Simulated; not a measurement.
# I(V) of Au(111) / 4.5 Å vacuum / Re(0001)

Wanted: I(V), the biased transmission and the potential profile of Au(111) / 4.5 Å vacuum / Re(0001).

Program: an electronic-structure code. Level of theory: plane-wave DFT, LDA, PAW files; density and current solved under bias between two reservoirs (Landauer), atoms on ideal sites; PAW set soft_1, in the first sound run; inputs show where later runs differ. Results are calculated unless marked as measured.

**1. The structure**

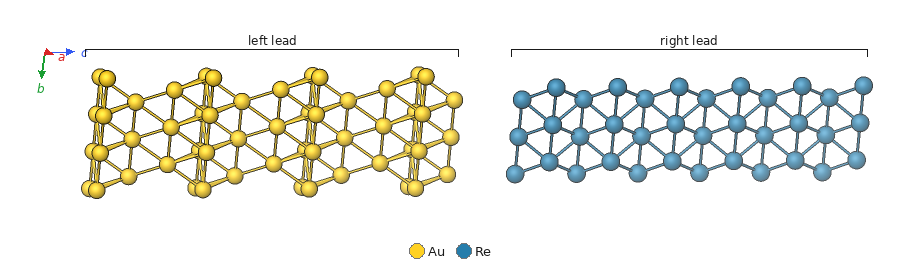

Start, viewed from the side, with the c axis across the page; gold yellow, rhenium blue. 1×3×1 cells are drawn. Some periodic images of atoms are drawn too.

The cell holds 23 atoms: 11 Au and 12 Re. Its edges and angles: a = 2.884 Å, b = 2.884 Å, c = 64.519 Å, α = 90.0°, β = 90.0°, γ = 120.0°. It derives from Au and Re. Regions: left lead, 11 atoms (11 Au); right lead, 12 atoms (12 Re). Vacuum lies along c.

**2. Current against voltage**

The density is solved on a 8×8 mesh with one point along the slab's normal, since vacuum closes the cell; the transmission takes a finer 18×18 mesh, because tunnelling weighs small parts of the zone. The current is taken at 300 K, and the energy step of 0.036 eV resolves that Fermi function; the density is filled with the wider smearing of 0.1 eV, which the coarser mesh needs. The outer part of each lead acts as a reservoir. Both signs of the bias are run because the two electrodes differ.

Input file input.yaml:

```yaml
crystal:
  lattice:
    - [2.8837582304, 0.0, 0.0]
    - [-1.4418791152, 2.4974078859, 0.0]
    - [0.0, 0.0, 64.5194799194]
  atoms:
    - { symbol: Au, position: [0.0, 0.0, 0.1084943649] }
    - { symbol: Au, position: [0.3333333333, 0.6666666667, 0.1449884399] }
    - { symbol: Au, position: [0.6666666667, 0.3333333333, 0.1814825148] }
    - { symbol: Au, position: [0.0, 0.0, 0.2179765898] }
    - { symbol: Au, position: [0.3333333333, 0.6666666667, 0.2544706647] }
    - { symbol: Au, position: [0.6666666667, 0.3333333333, 0.2909647396] }
    - { symbol: Au, position: [0.0, 0.0, 0.3274588146] }
    - { symbol: Au, position: [0.3333333333, 0.6666666667, 0.3639528895] }
    - { symbol: Au, position: [0.6666666667, 0.3333333333, 0.4004469645] }
    - { symbol: Au, position: [0.0, 0.0, 0.4369410394] }
    - { symbol: Au, position: [0.3333333333, 0.6666666667, 0.4734351143] }
    - { symbol: Re, position: [0.3333333333, 0.6666666667, 0.5431814918] }
    - { symbol: Re, position: [0.6666666667, 0.3333333333, 0.574847323] }
    - { symbol: Re, position: [0.3333333333, 0.6666666667, 0.6065131542] }
    - { symbol: Re, position: [0.6666666667, 0.3333333333, 0.6381789854] }
    - { symbol: Re, position: [0.3333333333, 0.6666666667, 0.6698448166] }
    - { symbol: Re, position: [0.6666666667, 0.3333333333, 0.7015106478] }
    - { symbol: Re, position: [0.3333333333, 0.6666666667, 0.733176479] }
    - { symbol: Re, position: [0.6666666667, 0.3333333333, 0.7648423102] }
    - { symbol: Re, position: [0.3333333333, 0.6666666667, 0.7965081414] }
    - { symbol: Re, position: [0.6666666667, 0.3333333333, 0.8281739727] }
    - { symbol: Re, position: [0.3333333333, 0.6666666667, 0.8598398039] }
    - { symbol: Re, position: [0.6666666667, 0.3333333333, 0.8915056351] }
kpoints:
  mp_grid: { grid: [8, 8, 1] }
hamiltonian:
  xc: lda
  pseudopotentials: { kind: paw, paw: { folder: soft_1 }, xc_functional: pbe }
scf:
  occupations: { method: fermi_dirac, width: 0.1 }
  max_iter: 80
output:
  current_voltage:
    leads: [[4, 5], [16, 18]]
    bias: [0.8, -0.8, 1.6, -1.6]
    kmesh: [18, 18]
    de: 0.036
    electrode_ends: [10, 11]
  write_potential: true
  write_density: true
  volumetric_format: npy
  elf: true
```

Launch:

```console
dft run input.yaml --threads 4 --pin off --max-ram 15360MiB --backend cpu --events-out ev --progress --plain --runs-dir out
```

Numbers of over 12 decimals in the logs are rounded to 6 here.

Output:

```text
Engine: dft, aarch64-unknown-linux-gnu
Pseudopotentials: kind: paw
Pseudopotential: Au, paw, valence charge 19, recommended cutoff 420 eV (normal), soft_1/Au.paw
Pseudopotential: Re, paw, valence charge 15, recommended cutoff 420 eV (normal), soft_1/Re.paw
Functional definition: SPW92
  exchange = slater_x
  correlation = pw_c
Crystal: 23 atoms, lattice volume = 464.664 Å³
Basis set: ecut = 420 eV, 9083 PW (Γ)
Bands: 234, of which v1, the nominal top of the filled ones, is band 195 counted from 1 (194 counted from 0)
Symmetry: 6 space group operations
Space group: P3m1 (ITA 156), of the structure as read, at distance tolerance 7.7e-5 Å
k-points: 10 of 64 (time reversal used)
Non-local potential: Au, projectors of the file, l = 0: 3, l = 1: 2, l = 2: 2, l = 3: 1
Non-local potential: Re, projectors of the file, l = 0: 3, l = 1: 2, l = 2: 2, l = 3: 1
PAW form: soft (Blöchl's): semilocal exchange-correlation on the pseudo side does not see the compensation charge
PAW frozen core: Au, regenerated for the run's functional, and the local potential with it (the file was generated under x = pbe(κ = 0.804, μ = 0.219515), c = pbe(β = 0.066725))
PAW frozen core: Re, regenerated for the run's functional, and the local potential with it (the file was generated under x = pbe(κ = 0.804, μ = 0.219515), c = pbe(β = 0.066725))
PAW one-centre angular grid: Au, 590 points (default); XC on 64 Gauss nodes
PAW one-centre angular grid: Re, 590 points (default); XC on 64 Gauss nodes
Initial wavefunctions: pseudopotential atomic-orbital guess
Functional: x = slater, c = lda
SCF iter   1: F=—  HF=-268857.900885 eV  |F-HF|=—  |Δ(HF+E_count)|=         —  Δρ=1.46e-1  dr2=2.18e4  ethr=3.10e-3  ⟨swp⟩=6.9  Hψ=8820  notcnv=0  defer=18
preconditioner: auto → LDOS  [metal: Δε(μ)=0.007 eV  Ē_g=6.154 eV  σ=0.100 eV  W_gap=0.02  n_scr=156 (ndim 8)  ℏωp=24.7 eV  f_vac=0.190  D(μ)=33.87/eV (n_scr^D=392)  β→1.0]
SCF iter   2: F=—  HF=-268835.457024 eV  |F-HF|=—  |Δ(HF+E_count)|=    2.24e1  Δρ=5.72e-2  dr2=9.53e2  ethr=3.10e-3  ⟨swp⟩=3.1  Hψ=5742  notcnv=0  defer=66
SCF iter   3: F=—  HF=-268830.816818 eV  |F-HF|=—  |Δ(HF+E_count)|=    4.64e0  Δρ=3.94e-2  dr2=1.83e2  ethr=3.10e-3  ⟨swp⟩=3.5  Hψ=5474  notcnv=0  defer=129
SCF iter   4: F=—  HF=-268827.151296 eV  |F-HF|=—  |Δ(HF+E_count)|=    3.67e0  Δρ=7.47e-3  dr2=3.01e1  ethr=3.10e-3  ⟨swp⟩=2.6  Hψ=3953  notcnv=0  defer=143
SCF iter   5: F=—  HF=-268827.015606 eV  |F-HF|=—  |Δ(HF+E_count)|=   1.36e-1  Δρ=2.88e-3  dr2=1.42e0  ethr=3.10e-3  ⟨swp⟩=2.0  Hψ=2703  notcnv=0  defer=138
SCF iter   6: F=—  HF=-268826.973752 eV  |F-HF|=—  |Δ(HF+E_count)|=   4.19e-2  Δρ=9.39e-4  dr2=2.84e-1  ethr=3.66e-4  ⟨swp⟩=2.1  Hψ=3340  notcnv=0  defer=137
SCF iter   7: F=—  HF=-268826.972580 eV  |F-HF|=—  |Δ(HF+E_count)|=   1.17e-3  Δρ=4.16e-4  dr2=1.40e-1  ethr=7.31e-5  ⟨swp⟩=1.7  Hψ=2537  notcnv=0  defer=128
SCF iter   8: F=—  HF=-268826.972444 eV  |F-HF|=—  |Δ(HF+E_count)|=   1.36e-4  Δρ=1.59e-4  dr2=1.07e-2  ethr=3.60e-5  ⟨swp⟩=1.3  Hψ=2251  notcnv=0  defer=128
SCF iter   9: F=—  HF=-268826.972442 eV  |F-HF|=—  |Δ(HF+E_count)|=   2.18e-6  Δρ=4.27e-5  dr2=2.11e-4  ethr=2.75e-6  ⟨swp⟩=1.3  Hψ=2456  notcnv=0  defer=128
SCF iter  10: F=—  HF=-268826.972500 eV  |F-HF|=—  |Δ(HF+E_count)|=   5.79e-5  Δρ=3.82e-5  dr2=9.50e-5  ethr=5.42e-8  ⟨swp⟩=2.1  Hψ=3215  notcnv=0  defer=128
SCF iter  11: F=—  HF=-268826.973570 eV  |F-HF|=—  |Δ(HF+E_count)|=   1.07e-3  Δρ=4.91e-5  dr2=2.21e-5  ethr=2.44e-8  ⟨swp⟩=2.0  Hψ=3371  notcnv=0  defer=128
SCF iter  12: F=—  HF=-268826.973564 eV  |F-HF|=—  |Δ(HF+E_count)|=   5.52e-6  Δρ=6.52e-6  dr2=4.63e-7  ethr=5.68e-9  ⟨swp⟩=2.5  Hψ=3372  notcnv=0  defer=128
SCF iter  13: F=-268826.973564 eV  HF=-268826.973564 eV  |F-HF|=2.91e-8  |Δ(HF+E_count)|=   7.70e-8  Δρ=2.07e-6  dr2=4.14e-8  ethr=2.57e-11  ⟨swp⟩=12.8  Hψ=8452  notcnv=0
SCF 1 converged in 13 iterations: F = -268826.973564 eV  dr2 = 4.14e-8
  greatest PAW one-centre occupation: 1.001 electrons in one spin orbital (limit 2), on the Au atom at site 3 (counted from 0), in its partial waves of l = 0
bias +0 V, iteration  1: dr2 1.31e-1 eV, mean Fermi level 16.0518 eV
bias +0 V, iteration  2: dr2 1.77e-3 eV, mean Fermi level 16.0487 eV
bias +0 V, iteration  3: dr2 6.54e-4 eV, mean Fermi level 16.0527 eV
bias +0 V, iteration  4: dr2 1.05e-4 eV, mean Fermi level 16.0523 eV
bias +0 V, iteration  5: dr2 1.06e-5 eV, mean Fermi level 16.0522 eV
bias +0 V, iteration  6: dr2 1.01e-6 eV, mean Fermi level 16.0521 eV
bias +0 V, iteration  7: dr2 1.10e-7 eV, mean Fermi level 16.0521 eV
bias +0 V, iteration  8: dr2 6.01e-9 eV, mean Fermi level 16.0521 eV
bias +0.8 V, iteration  1: dr2 4.09e2 eV, mean Fermi level 16.2855 eV
bias +0.8 V, iteration  2: dr2 1.31e2 eV, mean Fermi level 16.1422 eV
bias +0.8 V, iteration  3: dr2 5.12e-1 eV, mean Fermi level 16.0445 eV
bias +0.8 V, iteration  4: dr2 7.11e-2 eV, mean Fermi level 16.0453 eV
bias +0.8 V, iteration  5: dr2 8.79e-3 eV, mean Fermi level 16.0461 eV
bias +0.8 V, iteration  6: dr2 7.44e-4 eV, mean Fermi level 16.0465 eV
bias +0.8 V, iteration  7: dr2 1.82e-3 eV, mean Fermi level 16.0465 eV
bias +0.8 V, iteration  8: dr2 6.15e-5 eV, mean Fermi level 16.0465 eV
bias +0.8 V, iteration  9: dr2 1.88e-5 eV, mean Fermi level 16.0466 eV
bias +0.8 V, iteration 10: dr2 1.16e-6 eV, mean Fermi level 16.0466 eV
bias +0.8 V, iteration 11: dr2 1.36e-7 eV, mean Fermi level 16.0466 eV
bias +0.8 V, iteration 12: dr2 1.03e-8 eV, mean Fermi level 16.0466 eV
bias -0.8 V, iteration  1: dr2 9.37e-2 eV, mean Fermi level 16.0528 eV
bias -0.8 V, iteration  2: dr2 1.76e-2 eV, mean Fermi level 16.0513 eV
bias -0.8 V, iteration  3: dr2 3.71e-3 eV, mean Fermi level 16.0503 eV
bias -0.8 V, iteration  4: dr2 1.99e-4 eV, mean Fermi level 16.0500 eV
bias -0.8 V, iteration  5: dr2 4.14e-5 eV, mean Fermi level 16.0502 eV
bias -0.8 V, iteration  6: dr2 1.04e-5 eV, mean Fermi level 16.0501 eV
bias -0.8 V, iteration  7: dr2 7.85e-8 eV, mean Fermi level 16.0501 eV
bias +1.6 V, iteration  1: dr2 2.27e0 eV, mean Fermi level 16.0411 eV
bias +1.6 V, iteration  2: dr2 8.88e-2 eV, mean Fermi level 16.0407 eV
bias +1.6 V, iteration  3: dr2 2.53e-2 eV, mean Fermi level 16.0378 eV
bias +1.6 V, iteration  4: dr2 7.85e-3 eV, mean Fermi level 16.0397 eV
bias +1.6 V, iteration  5: dr2 1.24e-3 eV, mean Fermi level 16.0390 eV
bias +1.6 V, iteration  6: dr2 4.51e-4 eV, mean Fermi level 16.0388 eV
bias +1.6 V, iteration  7: dr2 6.23e-5 eV, mean Fermi level 16.0389 eV
bias +1.6 V, iteration  8: dr2 3.30e-6 eV, mean Fermi level 16.0388 eV
bias +1.6 V, iteration  9: dr2 6.33e-7 eV, mean Fermi level 16.0388 eV
bias +1.6 V, iteration 10: dr2 1.32e-7 eV, mean Fermi level 16.0388 eV
bias +1.6 V, iteration 11: dr2 1.17e-8 eV, mean Fermi level 16.0388 eV
bias -1.6 V, iteration  1: dr2 5.11e-1 eV, mean Fermi level 16.0586 eV
bias -1.6 V, iteration  2: dr2 1.62e-1 eV, mean Fermi level 16.0520 eV
bias -1.6 V, iteration  3: dr2 2.27e-2 eV, mean Fermi level 16.0480 eV
bias -1.6 V, iteration  4: dr2 1.30e-2 eV, mean Fermi level 16.0494 eV
bias -1.6 V, iteration  5: dr2 8.99e-4 eV, mean Fermi level 16.0484 eV
bias -1.6 V, iteration  6: dr2 8.09e-5 eV, mean Fermi level 16.0479 eV
bias -1.6 V, iteration  7: dr2 1.03e-5 eV, mean Fermi level 16.0480 eV
bias -1.6 V, iteration  8: dr2 7.28e-6 eV, mean Fermi level 16.0481 eV
bias -1.6 V, iteration  9: dr2 1.46e-7 eV, mean Fermi level 16.0481 eV
bias -1.6 V, iteration 10: dr2 2.89e-8 eV, mean Fermi level 16.0481 eV
transmission: 137 of 1369 steps passed
transmission: 274 of 1369 steps passed
[...]
transmission: 1480 of 1480 steps passed
WARN: The output density's exchange-correlation potential varies sharply where the density is thin. Do not read a vacuum level from v_tot or v_xc, or from such a field of the output density. On a cell that repeats whose density bears no net charge and no dipole along the vacuum's axis use v_es (v_loc + v_h of the components); under efield.dipole_correction with no amplitude use v_es + v_field, which holds any externa [...]
SCF converged after 13 iterations
Free energy (F): -268826.973564 eV
Harris-Foulkes:  -268826.973564 eV  (|F-HF|=2.91e-8)
Internal energy: -268826.344335 eV  (E = F + TS)
E sigma→0 (E₀):  -268826.658950 eV
Entropy (-TS):   -0.629230 eV (-27.358 meV/atom)
Fermi energy:    16.045835 eV
--- Per-component energies (eV) ---
  E_band       = -5514.986813
  E_kinetic    = 12638.332736
  E_local      = -630918.582940  (includes V_loc(G=0)·N_el)
  E_nonlocal   = 2198.054081
  E_hartree    = 311612.685868
  E_xc         = -6599.425426
  E_vxc        = -6353.272754  (∫ρ·V_xc dr)
  E_paw        = -205286.426100  (= ΣΔE_a)
  E_vpaw       = -6304.931217  (= ΣTr[D̂ρ^β])
  E_aug_tail   = 0.017979  (compensation charges beyond the density's cutoff)
  E_ewald      = 247519.419221
  E_core_change = 9.580245  (= ΣΔE_core)
  E_smearing   = -0.629230  (= −TS)
  E_closure    = -0.000000  (closes the sum)
  Σ components = -268826.973564   (vs F -268826.973564, Δ=0.00e0)
--- Band table (eV; the first three rows and the last of 10) ---
  k-point 0: bands = [... 191 lower, 14.7737, 14.7737, 15.0268, 15.0436, 15.0436, 15.1644, 15.1909, 15.1909, ... 35 higher]
  k-point 1: bands = [... 191 lower, 14.8118, 14.8703, 14.8990, 14.9157, 14.9495, 15.1866, 15.2109, 15.5020, ... 35 higher]
  k-point 2: bands = [... 191 lower, 15.1613, 15.1836, 15.3282, 15.4203, 15.5542, 15.6545, 15.8995, 15.9269, ... 35 higher]
  k-point 9: bands = [... 191 lower, 17.7208, 17.9148, 17.9258, 18.0877, 18.1230, 18.1663, 18.2173, 18.3762, ... 35 higher]
--- Current–voltage curve ---
  leads      : [4, 5] from 7.00 to 30.55 and [16, 18] from 35.05 to 57.52 Å, reservoirs outside 21.98 and 43.22
  electrodes : end at 30.55 and 35.05 Å
  density    : 258 bands, filled at a thermal energy of 1.000e-1 eV; current at 300 K
  bias (V)   current (A)   every other point   every other energy   edges, levels   drop (V)   electrons moved   misfit (meV)   iterations
        +0      0.0000e0            0.0000e0             0.0000e0        0.0000e0     +0.000            0.00e0           49.1   8
      +0.8     6.2582e-6           6.6434e-6            6.2736e-6       7.0017e-9     +0.731           8.69e-3           49.9   12
      -0.8    -6.5534e-6          -7.1066e-6           -6.5477e-6       4.7455e-8     -0.737          -1.14e-2           52.5   7
      +1.6     1.4827e-5           1.4426e-5            1.4834e-5       5.3797e-9     +1.473           1.30e-2           89.6   11
      -1.6    -1.3821e-5          -1.3468e-5           -1.3803e-5       1.4959e-8     -1.477          -2.02e-2           80.3   10
  At 0 V the conductance is 6.3542e-6 S, 8.8230e13 S/m².
```

The job ended after 21 min (4 threads of Arm Neoverse V1, shared host; peak memory 3.2 GiB; 63 min of CPU time).

The column dr2 measures how far the density is from self-consistency, as an energy; F and HF (Harris–Foulkes) agree once it is small.

Numbers from this step:

| Item | Value |
| --- | --- |
| free energy | -268826.9736 eV |
| energy at zero smearing | -268826.6589 eV |
| Fermi energy | 16.05 eV |
| conductance at 0 V | 8.82e13 S/m² |
| conductance at 0 V per cell | 0.08201 G₀ |
| current at 0.8 V | 6.26e-6 A |
| voltage drop at 0.8 V | 0.7311 V |
| current at -0.8 V | -6.55e-6 A |
| voltage drop at -0.8 V | -0.7373 V |
| current at 1.6 V | 1.48e-5 A |
| voltage drop at 1.6 V | 1.473 V |
| current at -1.6 V | -1.38e-5 A |
| voltage drop at -1.6 V | -1.477 V |
| cell area | 7.202 Å² |
| I/V at the lowest positive bias, per cell | 0.1010 G₀ |

Cell area 7.202 Å². Table of current through one cell, I by bias:

```tsv
bias (V)	current through one cell, I (μA)
-1.60	-13.8
-0.80	-6.55
0.00	0
0.80	6.26
1.60	14.8
```

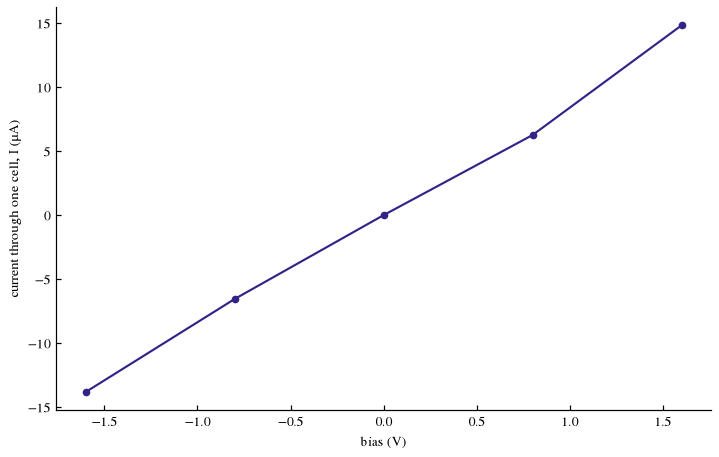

Current through one cell, I against bias.

Curves for up to five of the biases; the window between the two Fermi levels is ±V/2. Table of transmission per spin, zone mean by energy, zero at the mean Fermi level; read off at these points:

```tsv
energy (eV)	0 V	0.8 V	-0.8 V	1.6 V	-1.6 V
-1.00	-	-	-	0.0970	0.0806
-0.80	-	-	-	0.0643	0.0950
-0.60	-	0.114	0.127	0.0501	0.125
-0.58	-	0.119	0.143	0.0420	0.139
-0.54	-	0.104	0.171	0.0415	0.152
-0.40	-	0.0698	0.161	0.0501	0.107
-0.20	0.113	0.0545	0.134	0.0962	0.164
0.00	0.0936	0.0842	0.100	0.152	0.139
0.20	0.0630	0.129	0.0792	0.166	0.111
0.25	0.0852	0.171	0.0662	0.163	0.0987
0.29	-	0.166	0.0437	0.166	0.0942
0.36	-	0.157	0.0768	0.148	0.0937
0.40	-	0.160	0.0622	0.140	0.0930
0.60	-	0.161	0.0754	0.167	0.0518
0.80	-	-	-	0.160	0.0808
0.86	-	-	-	0.179	0.0824
1.00	-	-	-	0.150	0.103
```

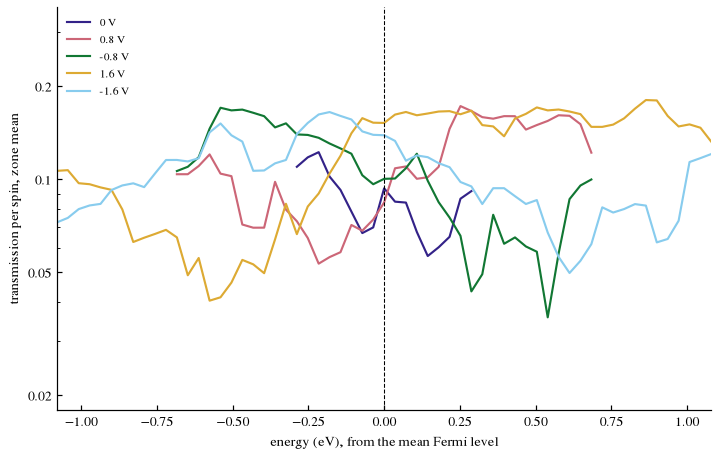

Transmission per spin, zone mean against energy.

The open channels of the leads at 0 V, zone mean by energy, zero at the Fermi level:

```tsv
energy (eV)	channels left	channels right
-0.288	0.769	1.57
-0.252	0.806	1.59
-0.216	0.806	1.68
-0.180	0.806	1.68
-0.144	0.806	1.64
-0.108	0.806	1.62
-0.072	0.806	1.51
-0.036	0.806	1.47
0.000	0.806	1.54
0.036	0.806	1.65
0.072	0.806	1.61
0.108	0.806	1.54
0.144	0.806	1.45
0.180	0.806	1.34
0.216	0.806	1.37
0.252	0.806	1.37
0.288	0.806	1.47
```

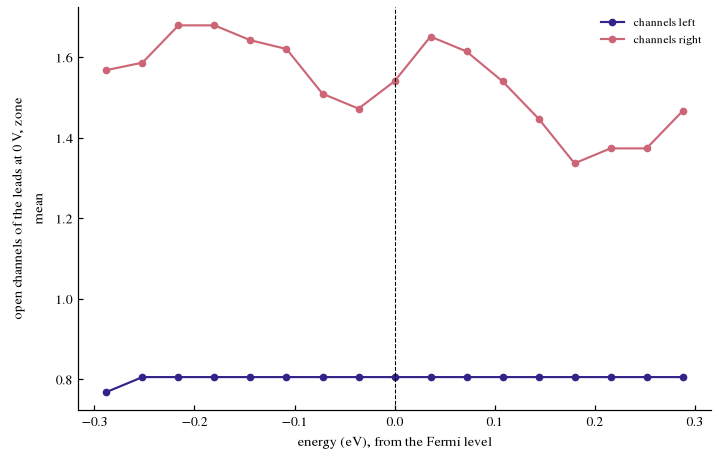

Open channels of the leads at 0 V, zone mean against energy.

Hartree potential energy less that at 0 V, planar mean against z:

```tsv
z (Å)	0.8 V (eV)	-0.8 V (eV)	1.6 V (eV)	-1.6 V (eV)
0	-0.0208	0.0127	-0.0443	0.0283
5	0.347	-0.348	0.691	-0.697
10	0.391	-0.393	0.779	-0.789
15	0.374	-0.376	0.743	-0.757
20	0.357	-0.359	0.708	-0.722
25	0.356	-0.355	0.701	-0.712
30	0.336	-0.330	0.674	-0.619
35	-0.357	0.346	-0.730	0.690
40	-0.365	0.371	-0.754	0.735
45	-0.383	0.382	-0.774	0.762
50	-0.402	0.393	-0.807	0.787
55	-0.406	0.398	-0.814	0.796
60	-0.353	0.345	-0.709	0.691
```

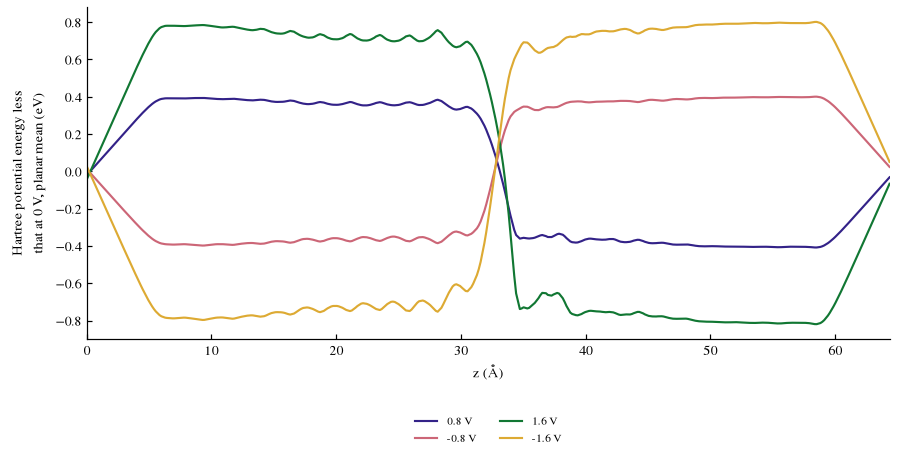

Hartree potential energy less that at 0 V, planar mean against z.

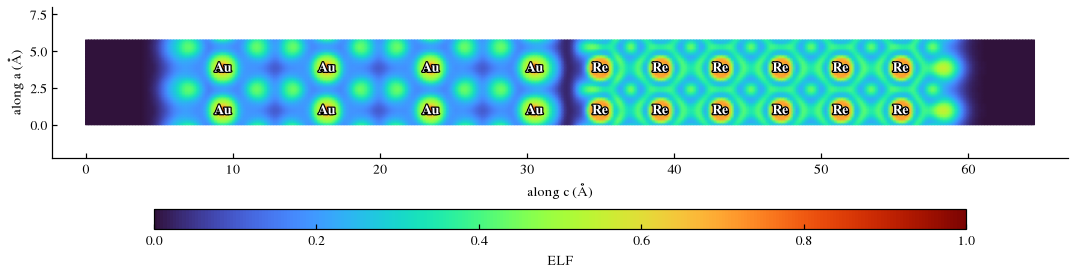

ELF in the ca plane at fractional y = 0.667, with atoms of Au and Re within 0.2 Å of it. It is the smooth field of the valence electrons, not physical close to the nuclei.

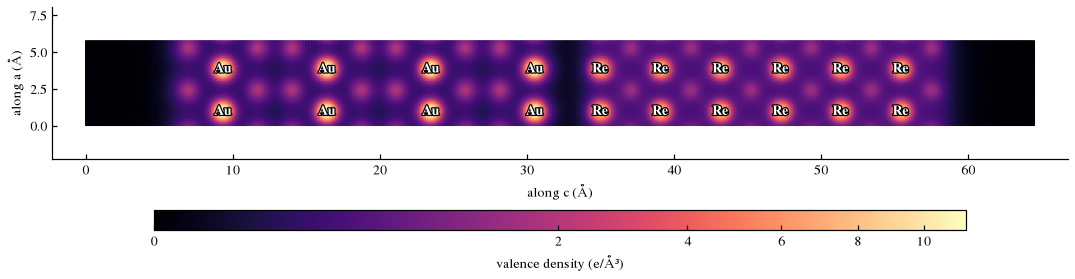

Valence density in the ca plane at fractional y = 0.667, with atoms of Au and Re within 0.2 Å of it. It is the smooth field of the valence electrons, not physical close to the nuclei. The colour scale is stretched toward low values.

(Continued in part 2 of 2.)

[Logs are printed without paths, hosts, clocks, repeated set-up lines and the standing remarks that a program may print on its own settings, such as how far it seeks lower states.]

[Hosts, paths, dates, database ids (printed as entryN), source tags and the programs' standing remarks are cut or masked in the printed files.]
